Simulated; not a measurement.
# SiSe2 monolayer (2H): modes against biaxial strain in the plane of the sheet, part 2 of 2

Aim: how do the optical modes of SiSe2 monolayer (2H) shift and split under this strain?

DFT PBE, scalar-relativistic, plane waves, PAW; PAW set soft_1.

So far, highest optical mode at the zone centre (no LO-TO term) (cm⁻¹): step 5 (zone-centre response at rest) 356.

### 6. Relaxation of a member: biaxial strain of +5 % in the plane of the sheet

The cell takes a biaxial strain of +5 % in the plane of the sheet. The cell is held, and the atoms relax in it.

input.yaml reads:

```yaml
crystal:
  lattice:
    - [3.6077093878, 0.0, 0.0]
    - [-1.8038546939, 3.1243679793, 0.0]
    - [0.0, 0.0, 30.46]
  atoms:
    - { symbol: Si, position: [0.3333333333, 0.6666666667, 0.3282994091] }
    - { symbol: Se, position: [0.6666666667, 0.3333333333, 0.3804017466] }
    - { symbol: Se, position: [0.6666666667, 0.3333333333, 0.2761970716] }
  periodic: [true, true, false]
kpoints:
  mp_grid: { grid: [15, 15, 1] }
hamiltonian:
  xc: pbe
  pseudopotentials: { kind: paw, paw: { folder: soft_1 } }
scf:
  occupations: { method: methfessel_paxton, width: 0.2 }
output:
  forces: true
  stress: true
  eigenvalues: true
relax:
  adjacent_minimum: "off"
  f_tol: 0.001
  max_steps: 60
```

Run with:

```console
> dft run input.yaml --threads 4 --pin off --max-ram 16384MiB --backend cpu --events-out ev --progress --plain --runs-dir out
```

Numbers of over 12 decimals in the logs are rounded to 6 here.

What it wrote:

```text
[...]
--- Relaxed structure (3 steps of the walk, 2 accepted, 0 SCFs on fresh bases) ---
  F+E_penalty+E_count = -11573.60013447 eV   max|allowed force component| = 4.874e-6 eV/Å
  cell:  # Å, volume = 343.3394 Å³
    - [3.607709, 0.0, 0.0]
    - [-1.803855, 3.124368, 0.0]
    - [0.0, 0.0, 30.46]
  atoms:
    - { symbol: Si, position: [0.333333, 0.666667, 0.328299] }
    - { symbol: Se, position: [0.666667, 0.333333, 0.380410] }
    - { symbol: Se, position: [0.666667, 0.333333, 0.276189] }
[key lines of the parts left out:]
SCF converged after 4 iterations
Free energy (F): -11573.600134 eV
Fermi energy:    -5.585571 eV
P = ½ c Tr σ = -4.7952 N/m
```

The job ended after 15 s (4 threads of Arm Neoverse V1, shared host; peak memory 0.68 GiB).

No atom moved by 0.005 Å in the relaxation.

Numbers from this step:

```yaml
area_per_atom: 3.757 Å²
```

The largest force component left is 0.0049 meV/Å.

### 7. Zone-centre modes of the member: biaxial strain of +5 % in the plane of the sheet

The zone-centre modes follow for biaxial strain of +5 % in the plane of the sheet.

input.yaml, the sections that differ from step 6:

```yaml
crystal:
  lattice:
    - [3.6077093878, 0.0, 0.0]
    - [-1.8038546939, 3.1243679793, 0.0]
    - [0.0, 0.0, 30.46]
  atoms:
    - { symbol: Si, position: [0.3333333333, 0.6666666667, 0.3282994091] }
    - { symbol: Se, position: [0.6666666667, 0.3333333333, 0.3804101639] }
    - { symbol: Se, position: [0.6666666667, 0.3333333333, 0.2761886543] }
  periodic: [true, true, false]
output:
  eigenvalues: true
phonons:
  method: dfpt
# kpoints, hamiltonian, scf: as in step 6
# relax: removed
```

What it wrote:

```text
[...]
Crystal: 3 atoms, lattice volume = 343.339 Å³
Basis set: ecut = 420 eV, 6617 PW (Γ), exchange–correlation on 50×50×432 points (8 copies of the dense FFT grid, shifted against one another)
Bands: 22, of which v1, the nominal top of the filled ones, is band 18 counted from 1 (17 counted from 0)
Symmetry: 12 space group operations
k-points: 64 of 225 (irreducible under 2 space group operations, time reversal used)
[...]
SCF iter  10: F=-11573.600134 eV  HF=-11573.600134 eV  |F-HF|=4.73e-11  |Δ(HF+E_count)|=   1.46e-9  S|Δr|=    0.00e0  Δρ=1.94e-8  dr2=1.68e-12  ethr=1.00e-12  ⟨swp⟩=12.2  Hψ=11233  notcnv=0
SCF 1 converged in 10 iterations: F = -11573.600134 eV  dr2 = 1.68e-12
[...]
SCF converged after 10 iterations
[...]
Free energy (F): -11573.600134 eV
[...]
Internal energy: -11573.603049 eV  (E = F + TS)
E sigma→0 (E₀):  -11573.600863 eV
Entropy (-TS):   0.002915 eV (0.972 meV/atom)
Fermi energy:    -5.585574 eV
Step filling:    the computed levels leave a gap of 0.0000 eV = 0.0 smearing widths at the electron count; against every level under it full and every level over it empty, smearing changes F+E_penalty+E_count by -0.032 meV and its σ→0 estimate by -0.761 meV
[...]
--- Band table (eV; the first three rows and the last of 64) ---
  k-point 0: bands = [... 14 lower, -6.7421, -6.7421, -5.3487, -5.3487, -5.0518, -2.4272, -2.4272, -1.9859]
  k-point 1: bands = [... 14 lower, -7.2956, -6.8472, -5.6962, -5.4084, -4.6313, -2.5267, -2.2872, -1.6937]
  k-point 2: bands = [... 14 lower, -7.4120, -7.1120, -6.3746, -5.5692, -4.2373, -2.5936, -1.9412, -1.1817]
  k-point 63: bands = [... 14 lower, -9.6213, -9.4657, -7.4624, -6.0131, -4.6044, -2.5399, -1.2738, -0.5773]
[...]
ASR residual: 1.209e-5 → 0.000e0 eV/Å²; symmetrization residual: 4.260e-6 eV/Å²
[...]
ASR residual per site (eV/Å²): 1.21e-5 4.73e-6 2.51e-6
  Γ frequencies (cm⁻¹): -132.36 -132.36 0.00 0.00 0.00 155.66 155.66 222.71 340.89
[...]
```

It took 1.8 min on 4 threads; peak memory 1.9 GiB; 6.9 min of CPU time.

This step gave:

```yaml
sum_rule_residual_before_enforcement: 1.21e-5 eV/Å²
highest_optical_mode_at_the_zone_centre_no_lo_to_term: 340.9 cm⁻¹
lowest_optical_zone_centre_mode: -132.4 cm⁻¹
```

Patterns of degenerate modes are one choice out of their space. Modes at Γ, with each element's share of the kinetic energy (negative means imaginary):

```
mode  frequency (cm⁻¹)  symmetry  Si %  Se %
   1            -132.4       E''     0   100
   2            -132.4       E''     0   100
   3               0.0  acoustic    15    85
   4               0.0  acoustic    15    85
   5               0.0  acoustic    15    85
   6             155.7        E'    85    15
   7             155.7        E'    85    15
   8             222.7       A1'     0   100
   9             340.9      A2''    85    15
```

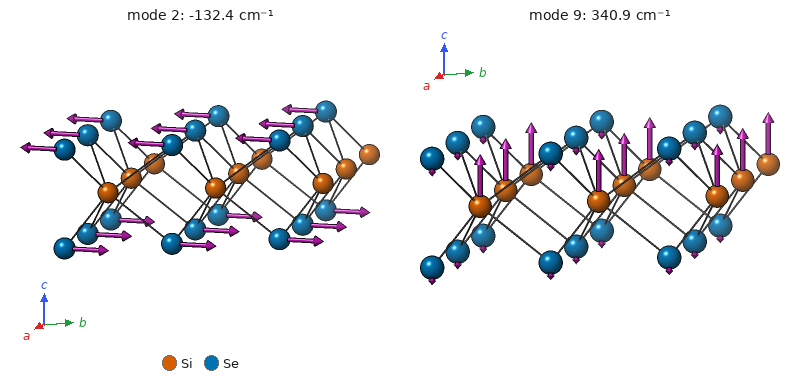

Displacement patterns of modes 2 and 9 at Γ; arrows are exaggerated. 3×3×1 cells are drawn.

The lowest optical mode is imaginary, 132.4i cm⁻¹, so the energy falls along it, and the highest lies at 340.9 cm⁻¹.

For the highest optical mode at the zone centre (no LO-TO term), step 5 gave 356 cm⁻¹; this run, with strain 5 %, gives 341 cm⁻¹ (-4 %).

### 8. Relaxation of a member: biaxial strain of -3 % in the plane of the sheet

The cell takes a biaxial strain of -3 % in the plane of the sheet. The cell is held, and the atoms relax in it.

input.yaml, the sections that differ from step 7:

```yaml
crystal:
  lattice:
    - [3.3328362915, 0.0, 0.0]
    - [-1.6664181458, 2.8863208951, 0.0]
    - [0.0, 0.0, 30.46]
  atoms:
    - { symbol: Si, position: [0.3333333333, 0.6666666667, 0.3282994091] }
    - { symbol: Se, position: [0.6666666667, 0.3333333333, 0.3810185543] }
    - { symbol: Se, position: [0.6666666667, 0.3333333333, 0.2755802639] }
  periodic: [true, true, false]
output:
  forces: true
  stress: true
  eigenvalues: true
relax:
  adjacent_minimum: "off"
  f_tol: 0.001
  max_steps: 60
# kpoints, hamiltonian, scf: as in step 7
# phonons: removed
```

What it wrote:

```text
[...]
Crystal: 3 atoms, lattice volume = 293.014 Å³
Basis set: ecut = 420 eV, 5777 PW (Γ), exchange–correlation on 48×48×432 points (8 copies of the dense FFT grid, shifted against one another)
Bands: 22, of which v1, the nominal top of the filled ones, is band 18 counted from 1 (17 counted from 0)
Symmetry: 12 space group operations
[...]
--- Relaxed structure (4 steps of the walk, 4 accepted, 0 SCFs on fresh bases) ---
  F+E_penalty+E_count = -11573.70612236 eV   max|allowed force component| = 2.749e-4 eV/Å
  cell:  # Å, volume = 293.0141 Å³
    - [3.332836, 2.8867512920036232e-11, 0.0]
    - [-1.666418, 2.886321, 0.0]
    - [0.0, 0.0, 30.46]
  atoms:
    - { symbol: Si, position: [0.333333, 0.666667, 0.3282994091] }
    - { symbol: Se, position: [0.666667, 0.333333, 0.381341] }
    - { symbol: Se, position: [0.666667, 0.333333, 0.275258] }
[key lines of the parts left out:]
SCF converged after 3 iterations
Free energy (F): -11573.706122 eV
Fermi energy:    -5.043204 eV
P = ½ c Tr σ = 3.2352 N/m
```

Wall time 16 s (4 threads); peak memory 0.62 GiB; 61 s of CPU time.

Step by step:

```
step  energy less that of the first step (eV)  largest force component (eV/Å)
   1                                   0.0000                          0.1143
   2                                  -0.0009                          0.0448
   3                                  -0.0011                          0.0003
   4                                  -0.0011                          0.0003
```

Forces are held to the 12 operations that the run works with; a distortion that breaks them can't arise in this run.

Final coordinates:

```cif
data_structure
_symmetry_space_group_name_H-M 'P 1'
_symmetry_Int_Tables_number 1
_cell_length_a 3.3328
_cell_length_b 3.3328
_cell_length_c 30.4600
_cell_angle_alpha 90.000
_cell_angle_beta 90.000
_cell_angle_gamma 120.000
_cell_volume 293.01
loop_
_atom_site_label
_atom_site_type_symbol
_atom_site_fract_x
_atom_site_fract_y
_atom_site_fract_z
_atom_site_occupancy
Si1 Si 0.33333 0.66667 0.32830 1
Se2 Se 0.66667 0.33333 0.38134 1
Se3 Se 0.66667 0.33333 0.27526 1
```

This step gave:

```yaml
area_per_atom: 3.207 Å²
```

The largest force component left is 0.27 meV/Å.

### 9. Modes of this member: biaxial strain of -3 % in the plane of the sheet

The zone-centre modes follow for biaxial strain of -3 % in the plane of the sheet.

input.yaml, the sections that differ from step 8:

```yaml
crystal:
  lattice:
    - [3.3328362915, 0.0, 0.0]
    - [-1.6664181458, 2.8863208951, 0.0]
    - [0.0, 0.0, 30.46]
  atoms:
    - { symbol: Si, position: [0.3333333333, 0.6666666667, 0.3282994091] }
    - { symbol: Se, position: [0.6666666667, 0.3333333333, 0.3813408541] }
    - { symbol: Se, position: [0.6666666667, 0.3333333333, 0.2752579641] }
  periodic: [true, true, false]
output:
  eigenvalues: true
phonons:
  method: dfpt
# kpoints, hamiltonian, scf: as in step 8
# relax: removed
```

What it wrote:

```text
[...]
Crystal: 3 atoms, lattice volume = 293.014 Å³
Basis set: ecut = 420 eV, 5777 PW (Γ), exchange–correlation on 48×48×432 points (8 copies of the dense FFT grid, shifted against one another)
Bands: 22, of which v1, the nominal top of the filled ones, is band 18 counted from 1 (17 counted from 0)
Symmetry: 12 space group operations
[...]
k-point 63: bands = [... 14 lower, -9.9466, -9.5704, -7.4835, -6.2285, -4.2287, -2.2486, -0.0845, 0.2146]
  ° read free of the cell's end (the report's vacuum.weakly_bound_levels)
[...]
ASR residual: 2.173e-5 → 0.000e0 eV/Å²; symmetrization residual: 2.200e-5 eV/Å²
[...]
ASR residual per site (eV/Å²): 2.17e-5 5.28e-6 8.47e-6
  Γ frequencies (cm⁻¹): -76.44 -76.44 0.00 0.00 0.00 198.87 220.72 220.72 329.28
[...]
[key lines of the parts left out:]
SCF converged after 10 iterations
Free energy (F): -11573.706122 eV
Fermi energy:    -5.043187 eV
```

Elapsed: 83 s, on 4 threads; peak memory 1.6 GiB.

Numbers from this step:

```
sum-rule residual before enforcement                    : 2.17e-5 eV/Å²
highest optical mode at the zone centre (no LO-TO term) : 329.3 cm⁻¹
lowest optical zone-centre mode                         : -76.44 cm⁻¹
```

Patterns of degenerate modes are one choice out of their space. Modes at Γ, with each element's share of the kinetic energy (negative means imaginary):

```
mode  frequency (cm⁻¹)  symmetry  Si %  Se %
   1             -76.4       E''     0   100
   2             -76.4       E''     0   100
   3               0.0  acoustic    15    85
   4               0.0  acoustic    15    85
   5               0.0  acoustic    15    85
   6             198.9       A1'     0   100
   7             220.7        E'    85    15
   8             220.7        E'    85    15
   9             329.3      A2''    85    15
```

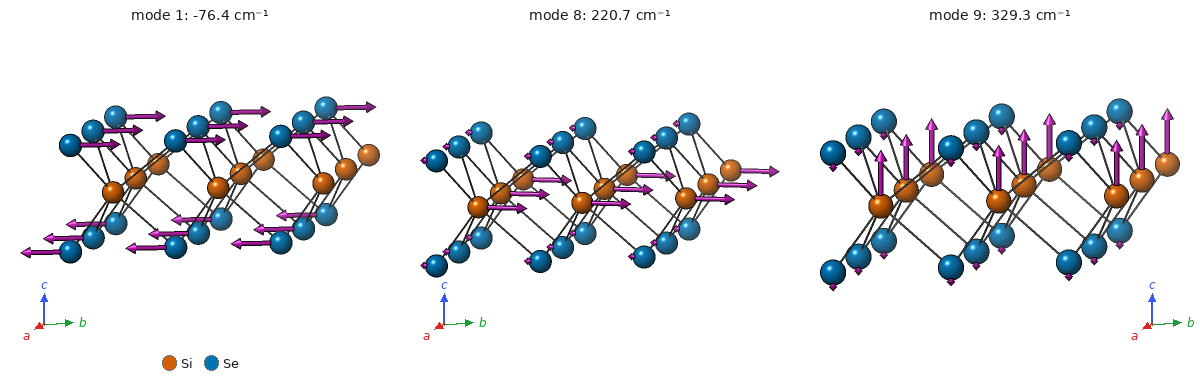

Displacement patterns of modes 1, 8 and 9 at Γ; arrows are exaggerated. 3×3×1 cells are drawn.

The lowest optical mode is imaginary, 76.4i cm⁻¹, so the energy falls along it, and the highest lies at 329.3 cm⁻¹.

Between step 5 and this run (strain -3 %) the value for the highest optical mode at the zone centre (no LO-TO term) moves from 356 cm⁻¹ to 329 cm⁻¹ (-7 %).

### 10. All members side by side

The members are set side by side, also those not shown above.

Energies are extrapolated to zero smearing, and E0 is that at rest; imaginary frequencies occur in the series; the cell is clamped and the atoms are relaxed; all runs use 15×15×1 k points and Methfessel-Paxton smearing of 0.2 eV. State of the crystal along the series:

```
strain (%)  E - E0 (meV/atom)
        -3              20.62
        -2              9.474
        -1              2.438
         0                  0
         1              2.302
         2              9.208
         3              20.48
         4              35.93
         5              55.39
```

Optical modes are counted from below at rest and tracked from member to member by their patterns, and modes that stay within 0.3 cm⁻¹ of each other stand once; labels, where given, are those at rest; imaginary frequencies occur in the series; the cell is clamped and the atoms are relaxed; all runs use 15×15×1 k points and Methfessel-Paxton smearing of 0.2 eV. Optical modes along the series:

```
strain (%)  optical mode 1 E'' (cm⁻¹)  optical mode 2 E' (cm⁻¹)  optical mode 3 A1' (cm⁻¹)  optical mode 4 A2'' (cm⁻¹)
        -3                     -76.44                     220.7                      198.9                       329.3
        -2                     -89.66                     215.2                      201.2                       343.1
        -1                     -99.41                     209.3                        209                         352
         0                     -106.7                     202.1                        216                       355.9
         1                     -112.7                     193.9                      220.6                       356.2
         2                       -118                     185.1                      223.6                       354.4
         3                     -123.1                     175.7                      226.2                       350.9
         4                     -128.1                     165.6                      227.3                       345.9
         5                     -132.4                     155.7                      222.7                       340.9
```

Value and slope at zero strain of a cubic (a lower polynomial where under five rows exist) through the rows within 2 % of rest. Slopes at rest:

```csv
mode,frequency (cm⁻¹),shift per percent of strain (cm⁻¹)
optical mode 2 E',202.1,-7.72
optical mode 3 A1',215.8,5.86
optical mode 4 A2'',355.9,1.84
```

### 11. Outcome

* members: 9
* highest optical mode at the zone centre (no LO-TO term), at rest: 355.9 cm⁻¹
* optical mode 2 E', shift per percent: -7.72 cm⁻¹
* optical mode 3 A1', shift per percent: 5.86 cm⁻¹
* optical mode 4 A2'', shift per percent: 1.84 cm⁻¹

What this shows: Within 2 % of rest optical mode 3 A1' and optical mode 4 A2'' bend away from a straight line, so a single slope holds only near rest. The fastest shift in the table of slopes is -7.7 cm⁻¹ for each percent (optical mode 2 E'). A mode is imaginary at strain (%) -3, -2, -1, 0, 1, 2, 3, 4 and 5, where this structure is not a minimum. These are harmonic frequencies at zero temperature: anharmonic shifts, linewidths and thermal expansion are left out. With no gap, or one that is small against the smearing, the frequencies hang on the k mesh and the smearing, most of all near Kohn anomalies. A semilocal functional can close a gap that the real compound would have, so the metallic treatment may be an artefact of the level. The starting cell was built on a prototype and not taken from a measurement. Only the zone centre was solved, so an instability at another wavevector cannot show here.

[Logs are printed without paths, hosts, clocks, repeated set-up lines and the standing remarks that a program may print on its own settings, such as how far it seeks lower states.]

[Hosts, paths, dates, database ids (printed as entryN), source tags and the programs' standing remarks are cut or masked in the printed files.]
